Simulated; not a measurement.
# Decaying states in the gap of KLuTeS

Aim: relax a made-up compound, KLuTeS, and see how good a tunnel barrier it would be. It is built by putting Te for part of the S in the KLuS2 structure of space group R-3m, with the volume rescaled by atomic radii. The parent structure comes from the Materials Project.

Program: an electronic-structure code. Level of theory: r2SCAN DFT, plane waves, PAW files, in the first sound run; inputs show where later runs differ. Results are calculated unless marked as measured.

The structure was built from a prototype and need not be the compound's stable phase.

## 1. The starting structure

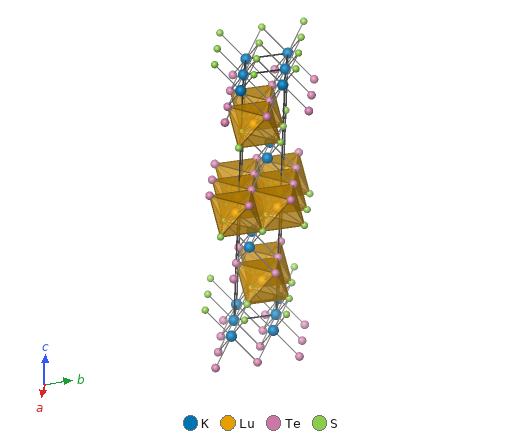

The starting structure, seen slightly off an axis (potassium blue, lutetium orange, tellurium pink, sulfur green). 2×1×1 cells are drawn. This picture shows the conventional cell, with its axes. Some periodic images of atoms are drawn too.

## 2. Cell and atoms at rest

The substituted atoms don't fit the parent's cell, so cell and atoms relax together. A small smearing keeps the run stable in case the gap closes on the way.

input.yaml reads:

```yaml
crystal:
  lattice:
    - [2.0270399882, 1.1703120829, 7.502398391]
    - [-2.0270399882, 1.1703120829, 7.502398391]
    - [0.0, -2.3406241657, 7.502398391]
  atoms:
    - { symbol: K, position: [0.0, 0.0, 0.0] }
    - { symbol: Lu, position: [0.5, 0.5, 0.5] }
    - { symbol: Te, position: [0.7670399, 0.7670399, 0.7670399] }
    - { symbol: S, position: [0.2329601, 0.2329601, 0.2329601] }
kpoints:
  mp_grid: { grid: [6, 6, 6] }
scf:
  occupations: { method: gaussian, width: 0.03 }
hamiltonian:
  xc: r2scan
output:
  forces: true
  stress: true
relax:
  f_tol: 0.02
  max_steps: 60
  cell: {}
```

On the command line:

```sh
dft run input.yaml --threads 2 --pin off --max-ram 4096MiB --backend cpu --events-out ev --progress --plain --runs-dir out
```

Numbers of over 12 decimals in the logs are rounded to 6 here.

The log of the run:

```text
basis.fft_grid_basis auto: the FFT boxes are laid along the combinations [[1, 0, -1], [0, 1, -1], [0, 0, 1]] of the cell's own vectors, 4.054, 4.054 and 7.859 Å long. The dense box has 30×30×60 points. Along the cell's own vectors, as sized, it would have 60×60×60, 4.00 times as many. Of the 6 symmetry operations that the crystal satisfies within crystal.symmetry.tolerance (time reversal apart; of a slab, those that  [...]
Engine: dft, aarch64-unknown-linux-gnu
Pseudopotentials: kind: paw
Pseudopotential: K, paw, valence charge 9, recommended cutoff 500 eV (meta_gga), K.paw
Pseudopotential: Lu, paw, valence charge 25, recommended cutoff 500 eV (meta_gga), Lu.paw
Pseudopotential: Te, paw, valence charge 16, recommended cutoff 500 eV (meta_gga), Te.paw
Pseudopotential: S, paw, valence charge 6, recommended cutoff 500 eV (meta_gga), S.paw
Functional definition: r2SCAN
  parameter k0 = 0.174
  parameter k1 = 0.065
  parameter a1 = 4.9479
  exchange = r2scan_x(k0 = k0, k1 = k1, a1 = a1)
  correlation = r2scan_c
Crystal: 4 atoms, lattice volume = 106.786 Å³
Basis set: ecut = 500 eV, 2745 PW (Γ), FFT grids on a1−a3, a2−a3, a3, exchange–correlation on 120×120×240 points (64 copies of the dense FFT grid, shifted against one another)
Bands: 34, of which v1, the nominal top of the filled ones, is band 28 counted from 1 (27 counted from 0)
Symmetry: 6 space group operations
Space group: R3m (ITA 160), of the structure as read, at distance tolerance 4.7e-5 Å
k-points: 32 of 216 (time reversal used)
Non-local potential: K, projectors of the file, l = 0: 3, l = 1: 2, l = 2: 2
Non-local potential: Lu, projectors of the file, l = 0: 3, l = 1: 2, l = 2: 2, l = 3: 3
Non-local potential: Te, projectors of the file, l = 0: 2, l = 1: 2, l = 2: 2, l = 3: 2
Non-local potential: S, projectors of the file, l = 0: 2, l = 1: 2, l = 2: 2
PAW form: soft (Blöchl's): semilocal exchange-correlation on the pseudo side does not see the compensation charge
PAW frozen core: K, regenerated for the run's functional (the file was generated under x = pbe(κ = 0.804, μ = 0.219515), c = pbe(β = 0.066725))
PAW frozen core: Lu, regenerated for the run's functional (the file was generated under x = pbe(κ = 0.804, μ = 0.219515), c = pbe(β = 0.066725))
PAW frozen core: Te, regenerated for the run's functional (the file was generated under x = pbe(κ = 0.804, μ = 0.219515), c = pbe(β = 0.066725))
PAW frozen core: S, regenerated for the run's functional (the file was generated under x = pbe(κ = 0.804, μ = 0.219515), c = pbe(β = 0.066725))
PAW one-centre angular grid: K, 302 points (default); XC on 160 Gauss nodes
PAW one-centre angular grid: Lu, 974 points (default); XC on 160 Gauss nodes
PAW one-centre angular grid: Te, 590 points (default); XC on 160 Gauss nodes
PAW one-centre angular grid: S, 302 points (default); XC on 160 Gauss nodes
Initial density: superposition of atomic densities (neutral atoms: chi_scale 0, normalization atom), corrected by the library's trained network
Initial wavefunctions: pseudopotential atomic-orbital guess
Functional: x = r2scan, c = r2scan; τ floored in thin density (d = 2e-4 eV/Å³)
SCF iter   1: F=—  HF=-24193.406934 eV  |F-HF|=—  |Δ(HF+E_count)|=         —  Δρ=5.98e-3  dr2=2.97e-2  dr2_τ=2.62e-2  ethr=1.77e-3  ⟨swp⟩=7.2  Hψ=4720  notcnv=0  defer=1
preconditioner: auto → Resta (q_TF=auto, 2.450 Å⁻¹)  ε∞=5.0  [insulator: Δε(μ)=1.814 eV  Ē_g=10.804 eV  σ=0.030 eV  W_gap=1.00  n_scr=28 (ndim 8)  ℏωp=21.6 eV  f_vac=0.073  D(μ)=0.00/eV (n_scr^D=0)  ε∞_Penn≈5.0]
SCF iter   2: F=—  HF=-24193.450516 eV  |F-HF|=—  |Δ(HF+E_count)|=   4.36e-2  Δρ=4.29e-3  dr2=1.75e-2  dr2_τ=3.03e-3  ethr=5.30e-5  ⟨swp⟩=3.5  Hψ=2760  notcnv=0  defer=49
SCF iter   3: F=—  HF=-24193.439554 eV  |F-HF|=—  |Δ(HF+E_count)|=   1.10e-2  Δρ=2.34e-3  dr2=5.55e-3  dr2_τ=1.85e-4  ethr=3.12e-5  ⟨swp⟩=2.9  Hψ=2180  notcnv=0  defer=17
automatic band count: iteration 3 solves 33 bands in place of 34: the levels show a gap, and the empty bands left out lie too high to hold charge; the band table lists the bands solved (type scf.n_extra_bands for more)
SCF iter   4: F=—  HF=-24193.439432 eV  |F-HF|=—  |Δ(HF+E_count)|=   1.22e-4  Δρ=3.46e-4  dr2=1.79e-4  dr2_τ=3.30e-5  ethr=9.91e-6  ⟨swp⟩=2.5  Hψ=2353  notcnv=0  defer=32
SCF iter   5: F=—  HF=-24193.439458 eV  |F-HF|=—  |Δ(HF+E_count)|=   2.64e-5  Δρ=1.55e-4  dr2=2.83e-5  dr2_τ=9.09e-7  ethr=3.20e-7  ⟨swp⟩=2.0  Hψ=1450  notcnv=0
automatic band count: iteration 5 solves 32 bands in place of 33: the levels show a gap, and the empty bands left out lie too high to hold charge; the band table lists the bands solved (type scf.n_extra_bands for more)
SCF iter   6: F=—  HF=-24193.439471 eV  |F-HF|=—  |Δ(HF+E_count)|=   1.26e-5  Δρ=3.36e-5  dr2=2.07e-6  dr2_τ=1.16e-7  ethr=5.06e-8  ⟨swp⟩=2.0  Hψ=1920  notcnv=0
SCF iter   7: F=—  HF=-24193.439472 eV  |F-HF|=—  |Δ(HF+E_count)|=   7.96e-7  Δρ=8.89e-6  dr2=1.39e-7  dr2_τ=4.94e-9  ethr=3.69e-9  ⟨swp⟩=2.0  Hψ=1920  notcnv=0
SCF iter   8: F=-24193.439472 eV  HF=-24193.439472 eV  |F-HF|=3.86e-9  |Δ(HF+E_count)|=   2.04e-8  Δρ=2.28e-6  dr2=8.84e-9  dr2_τ=8.21e-10  ethr=1.79e-10  ⟨swp⟩=5.0  Hψ=4126  notcnv=0
SCF 1 converged in 8 iterations: F = -24193.439472 eV  dr2 = 8.84e-9
  greatest PAW one-centre occupation: 0.997 electrons in one spin orbital (limit 2), on the Te atom at site 2 (counted from 0), in its partial waves of l = 2
relax step   1: F+E_penalty+E_count = -24193.43947182 eV  Δ(F+E_penalty+E_count) = +0.000e0 eV  max|allowed force component| = 3.301e0 eV/Å  Δτ_max = 0.0000 Å  P = +7.416 GPa  Ω = 106.786 Å³  (8 SCF iters, dr2 threshold 1.00e-7 eV, accepted)
Crystal: 4 atoms, lattice volume = 111.702 Å³
Basis set: ecut = 500 eV, 2829 PW (Γ), FFT grids on a1−a3, a2−a3, a3, exchange–correlation on 120×120×240 points (64 copies of the dense FFT grid, shifted against one another)
Initial density: handed on by an earlier stage of this run
Initial wavefunctions: those handed on with the density
iter 1 solved again at ethr=6.58e-4 eV; its pass at ethr=3.10e-3 eV (dr2=3.68e-1 eV) is discarded
SCF iter   1: F=—  HF=-24193.558955 eV  |F-HF|=—  |Δ(HF+E_count)|=         —  Δρ=1.94e-2  dr2=3.67e-1  dr2_τ=3.94e0  ethr=6.58e-4  ⟨swp⟩=1.0  Hψ=6614  notcnv=0
automatic band count: iteration 1 solves 32 bands in place of 34: the levels show a gap, and the empty bands left out lie too high to hold charge; the band table lists the bands solved (type scf.n_extra_bands for more)
[...]
Crystal: 4 atoms, lattice volume = 115.821 Å³
Basis set: ecut = 500 eV, 2981 PW (Γ), FFT grids on a1−a3, a2−a3, a3, exchange–correlation on 120×120×240 points (64 copies of the dense FFT grid, shifted against one another)
iter 1 solved again at ethr=2.55e-5 eV; its pass at ethr=3.10e-3 eV (dr2=1.43e-2 eV) is discarded
SCF iter   1: F=—  HF=-24193.964269 eV  |F-HF|=—  |Δ(HF+E_count)|=         —  Δρ=2.80e-3  dr2=1.46e-2  dr2_τ=1.91e-1  ethr=2.55e-5  ⟨swp⟩=2.1  Hψ=6499  notcnv=0
automatic band count: iteration 1 solves 32 bands in place of 34: the levels show a gap, and the empty bands left out lie too high to hold charge; the band table lists the bands solved (type scf.n_extra_bands for more)
preconditioner: auto → Resta (q_TF=auto, 2.417 Å⁻¹)  ε∞=5.3  [insulator: Δε(μ)=1.613 eV  Ē_g=9.945 eV  σ=0.030 eV  W_gap=1.00  n_scr=28 (ndim 8)  ℏωp=20.7 eV  f_vac=0.081  D(μ)=0.00/eV (n_scr^D=0)  ε∞_Penn≈5.3]
SCF iter   2: F=—  HF=-24194.082127 eV  |F-HF|=—  |Δ(HF+E_count)|=   1.18e-1  Δρ=1.72e-3  dr2=4.65e-3  dr2_τ=1.15e-4  ethr=2.55e-5  ⟨swp⟩=3.3  Hψ=2167  notcnv=0
SCF iter   3: F=—  HF=-24194.081330 eV  |F-HF|=—  |Δ(HF+E_count)|=   7.97e-4  Δρ=5.72e-4  dr2=6.31e-4  dr2_τ=3.75e-5  ethr=8.31e-6  ⟨swp⟩=2.1  Hψ=1727  notcnv=0
SCF iter   4: F=—  HF=-24194.081331 eV  |F-HF|=—  |Δ(HF+E_count)|=   1.26e-6  Δρ=4.59e-4  dr2=2.15e-4  dr2_τ=3.33e-5  ethr=1.13e-6  ⟨swp⟩=3.0  Hψ=2144  notcnv=0
SCF iter   5: F=—  HF=-24194.081151 eV  |F-HF|=—  |Δ(HF+E_count)|=   1.80e-4  Δρ=1.59e-4  dr2=4.49e-5  dr2_τ=2.58e-6  ethr=3.84e-7  ⟨swp⟩=3.0  Hψ=2149  notcnv=0
SCF iter   6: F=—  HF=-24194.081155 eV  |F-HF|=—  |Δ(HF+E_count)|=   3.66e-6  Δρ=5.00e-5  dr2=4.13e-6  dr2_τ=1.99e-7  ethr=8.02e-8  ⟨swp⟩=2.6  Hψ=1817  notcnv=0
SCF iter   7: F=-24194.081156 eV  HF=-24194.081156 eV  |F-HF|=3.01e-8  |Δ(HF+E_count)|=   1.04e-6  Δρ=1.12e-5  dr2=1.68e-7  dr2_τ=1.43e-8  ethr=7.14e-10  ⟨swp⟩=4.6  Hψ=5653  notcnv=0
SCF 3 converged in 7 iterations: F = -24194.081156 eV  dr2 = 1.68e-7
relax step   3: F+E_penalty+E_count = -24194.08115562 eV  Δ(F+E_penalty+E_count) = -5.236e-2 eV  max|allowed force component| = 1.320e-1 eV/Å  Δτ_max = 0.0652 Å  P = +0.478 GPa  Ω = 115.821 Å³  energy of the carried Pulay correction = -1.398e-3 eV  (7 SCF iters, dr2 threshold 4.00e-7 eV, accepted)
[...]
relax step   4: F+E_penalty+E_count = -24194.08618821 eV  Δ(F+E_penalty+E_count) = -5.033e-3 eV  max|allowed force component| = 7.015e-2 eV/Å  Δτ_max = 0.0174 Å  P = -0.180 GPa  Ω = 117.182 Å³  energy of the carried Pulay correction = -1.599e-3 eV  (7 SCF iters, dr2 threshold 4.00e-7 eV, accepted)
[...]
relax step   5: F+E_penalty+E_count = -24194.08691533 eV  Δ(F+E_penalty+E_count) = -7.271e-4 eV  max|allowed force component| = 1.263e-2 eV/Å  Δτ_max = 0.0071 Å  P = -0.031 GPa  Ω = 117.009 Å³  energy of the carried Pulay correction = -1.573e-3 eV  (6 SCF iters, dr2 threshold 3.08e-7 eV, accepted)
Basis set: ecut = 500 eV, 2981 PW (Γ), FFT grids on a1−a3, a2−a3, a3, exchange–correlation on 128×128×240 points (64 copies of the dense FFT grid, shifted against one another)
Initial wavefunctions: pseudopotential atomic-orbital guess (no wavefunctions were taken with the density)
iter 1 solved again at ethr=1.14e-7 eV; its pass at ethr=3.10e-3 eV (dr2=6.38e-5 eV) is discarded
SCF iter   1: F=—  HF=-24194.088738 eV  |F-HF|=—  |Δ(HF+E_count)|=         —  Δρ=1.53e-4  dr2=2.47e-6  dr2_τ=1.71e-5  ethr=1.14e-7  ⟨swp⟩=4.0  Hψ=8048  notcnv=0
preconditioner: auto → Resta (q_TF=auto, 2.413 Å⁻¹)  ε∞=4.9  [insulator: Δε(μ)=1.606 eV  Ē_g=10.496 eV  σ=0.030 eV  W_gap=1.00  n_scr=28 (ndim 8)  ℏωp=20.6 eV  f_vac=0.081  D(μ)=0.00/eV (n_scr^D=0)  ε∞_Penn≈4.9]
SCF iter   2: F=—  HF=-24194.088777 eV  |F-HF|=—  |Δ(HF+E_count)|=   3.87e-5  Δρ=7.97e-5  dr2=7.43e-7  dr2_τ=1.06e-6  ethr=4.42e-9  ⟨swp⟩=2.0  Hψ=1760  notcnv=0
SCF iter   3: F=—  HF=-24194.088782 eV  |F-HF|=—  |Δ(HF+E_count)|=   5.70e-6  Δρ=3.57e-5  dr2=2.18e-7  dr2_τ=1.85e-7  ethr=1.33e-9  ⟨swp⟩=2.0  Hψ=1984  notcnv=0
SCF iter   4: F=—  HF=-24194.088783 eV  |F-HF|=—  |Δ(HF+E_count)|=   1.02e-6  Δρ=3.33e-6  dr2=7.70e-9  dr2_τ=6.03e-10  ethr=3.89e-10  ⟨swp⟩=2.0  Hψ=1760  notcnv=0
SCF iter   5: F=—  HF=-24194.088783 eV  |F-HF|=—  |Δ(HF+E_count)|=  7.20e-10  Δρ=6.15e-7  dr2=3.66e-10  dr2_τ=7.87e-11  ethr=1.38e-11  ⟨swp⟩=2.0  Hψ=1984  notcnv=0
SCF iter   6: F=—  HF=-24194.088783 eV  |F-HF|=—  |Δ(HF+E_count)|=  5.38e-10  Δρ=1.98e-7  dr2=6.98e-11  dr2_τ=3.28e-12  ethr=1.00e-12  ⟨swp⟩=2.0  Hψ=1984  notcnv=0
SCF iter   7: F=-24194.088783 eV  HF=-24194.088783 eV  |F-HF|=3.64e-12  |Δ(HF+E_count)|=  3.27e-11  Δρ=9.01e-8  dr2=1.10e-11  dr2_τ=6.43e-13  ethr=1.00e-12  ⟨swp⟩=5.0  Hψ=4032  notcnv=0
SCF 6 converged in 7 iterations: F = -24194.088783 eV  dr2 = 1.10e-11
relax step   6: F+E_penalty+E_count = -24194.08878332 eV  Δ(F+E_penalty+E_count) = -1.868e-3 eV  max|allowed force component| = 1.269e-2 eV/Å  Δτ_max = 0.0000 Å  P = -0.022 GPa  Ω = 117.009 Å³  stress off target by 3.28e-2 GPa  SCF on the basis re-selected at this cell (its energy is not comparable with the rows above)  (7 SCF iters)
basis re-selected at this cell: Δ(F+E_penalty+E_count) = -1.868e-3 eV, ΔP = +0.009 GPa vs the last step (what re-selecting the basis moved, of the pressure what is left beyond the Pulay correction that the steps carried, after the strain that the cell walked since its last selection, with what the two solves' SCF thresholds leave and, on support functions, any second-order correction that the steps lacked; it is no measure of the basis error at this ecutwfc). The dense FFT grid was sized anew with the basis: this SCF ran on 32×32×60 points, the steps before it on 30×30×60, so part of this shift can come from that change (see relax.cell in the input reference). [rest of the remark cut]
SCF converged after 7 iterations
Free energy (F): -24194.088783 eV
Harris-Foulkes:  -24194.088783 eV  (|F-HF|=3.64e-12)
Internal energy: -24194.088783 eV  (E = F + TS)
E sigma→0 (E₀):  -24194.088783 eV
Fermi energy:    8.644265 eV
--- Per-component energies (eV) ---
  E_band       = -499.737453
  E_kinetic    = 960.614394
  E_local      = -11090.167276  (includes V_loc(G=0)·N_el)
  E_nonlocal   = 300.674753
  E_hartree    = 5018.123598
  E_xc         = -557.401692
  E_vxc        = -686.770092  (∫ρ·V_xc dr)
  E_paw        = -13467.358374  (= ΣΔE_a)
  E_vpaw       = -58.415768  (= ΣTr[D̂ρ^β])
  E_aug_tail   = -0.000022  (compensation charges beyond the density's cutoff)
  E_vtau       = 38.079349  (kinetic-family band-sum trace: ∫τ·v_τ [+ j·A + Jᵃ·Aᵃ] dr)
  E_ewald      = -5359.230591
  E_core_change = 0.656427  (= ΣΔE_core)
  E_smearing   = -0.000000  (= −TS)
  E_closure    = 0.000000  (closes the sum)
  Σ components = -24194.088783   (vs F -24194.088783, Δ=0.00e0)
--- Forces (eV/Å), atoms counted from 1 ---
  atom   1  K      0.00000000    -0.00000000    -0.00888875
  atom   2  Lu     0.00000000    -0.00000000    -0.01268490
  atom   3  Te    -0.00000000     0.00000000     0.01124850
  atom   4  S      0.00000000     0.00000000     0.01032773
  max |Σ_I F_I| component: 2.58e-6 eV/Å
--- Stress (GPa, compression-positive) ---
       -0.016728       0.000000      -0.000000
        0.000000      -0.016728      -0.000000
       -0.000000      -0.000000      -0.032840
  P = ⅓ Tr σ = -0.0221 GPa (-0.221 kbar)
--- Relaxed structure (5 steps of the walk, 5 accepted, 1 SCFs on fresh bases) ---
  F+E_penalty+E_count = -24194.08878332 eV   max|allowed force component| = 1.269e-2 eV/Å   (the final SCF, on the basis selected at the relaxed cell)
  cell:  # Å, volume = 117.0091 Å³
    - [2.084113, 1.203263, 7.776542]
    - [-2.084113, 1.203263, 7.776542]
    - [0, -2.406527, 7.776542]
  atoms:
    - { symbol: K, position: [-0.00701112, -0.00701112, -0.00701112] }
    - { symbol: Lu, position: [0.508896, 0.508896, 0.508896] }
    - { symbol: Te, position: [0.765009, 0.765009, 0.765009] }
    - { symbol: S, position: [0.233107, 0.233107, 0.233107] }
```

Wall time 77 s (2 threads of Arm Neoverse V2, shared host); peak memory 0.67 GiB.

Step by step:

| step | energy less that of the first step (eV) | largest force component (eV/Å) | pressure (GPa) | volume (Å³) |
| --- | --- | --- | --- | --- |
| 1 | 0.0000 | 3.3013 | 7.42 | 106.79 |
| 2 | -0.5893 | 0.4266 | 1.92 | 111.70 |
| 3 | -0.6417 | 0.1320 | 0.48 | 115.82 |
| 4 | -0.6467 | 0.0702 | -0.18 | 117.18 |
| 5 | -0.6474 | 0.0126 | -0.03 | 117.01 |
| 6* | -0.6493 | 0.0127 | -0.02 | 117.01 |

Relaxation steps marked * repeat the geometry before them on a plane-wave basis chosen anew for their cell, so energy and pressure can jump there.

The run keeps the 6 symmetry operations that it works with, so distortions that break them were not tested.

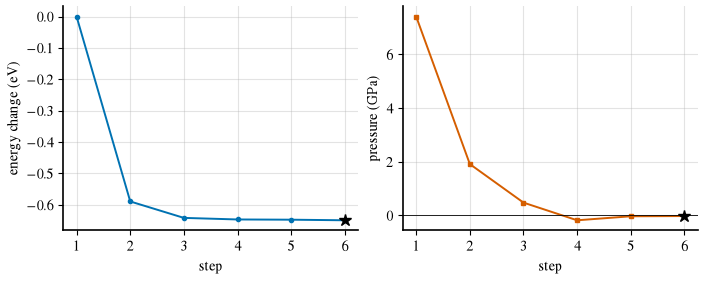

Energy and pressure along the relaxation. Stars mark steps on a basis chosen anew.

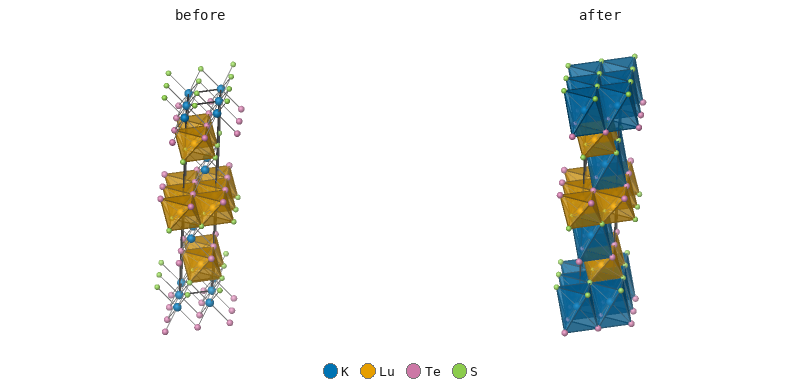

The structure before and after the relaxation, drawn at the same scale.

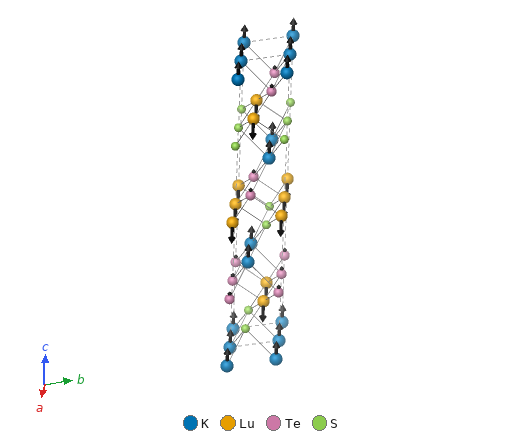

Displacements in the relaxation, exaggerated, measured against the changing cell; the longest in the cell stands for 0.21 Å. Bonds to atoms that aren't drawn are left out. 2×1×1 conventional cells are drawn. Some periodic images of atoms are drawn too.

| conventional cell, symmetrised | before | after | change |
| --- | --- | --- | --- |
| a (Å) | 4.054 | 4.168 | +2.8 % |
| b (Å) | 4.054 | 4.168 | +2.8 % |
| c (Å) | 22.507 | 23.330 | +3.7 % |
| volume (Å³/atom) | 26.70 | 29.25 | +9.6 % |

The atoms that moved most (Å, as changes of fractional coordinates times the final cell):

| atom | dx | dy | dz | length |
| --- | --- | --- | --- | --- |
| Lu2 | 0.000 | 0.000 | 0.208 | 0.208 |
| K1 | 0.000 | 0.000 | -0.164 | 0.164 |
| Te3 | 0.000 | 0.000 | -0.047 | 0.047 |

The relaxed structure:

```xyz
4
Lattice="2.0841 1.2033 7.7765 -2.0841 1.2033 7.7765 0.0000 -2.4065 7.7765" Properties=species:S:1:pos:R:3 pbc="T T T"
K     0.0000    0.0000   -0.1636
Lu    0.0000    0.0000   11.8723
Te    0.0000    0.0000   17.8474
S     0.0000    0.0000    5.4383
```

This step gave:

- free energy: -24194.0888 eV
- Fermi energy: 8.644 eV
- pressure: -0.02210 GPa

The largest force component on a free atom ends at 0.013 eV/Å.

(Continued in part 2 of 3.)

[Logs are printed without paths, hosts, clocks, repeated set-up lines and the standing remarks that a program may print on its own settings, such as how far it seeks lower states.]

[Hosts, paths, dates, database ids (printed as entryN), source tags and the programs' standing remarks are cut or masked in the printed files.]
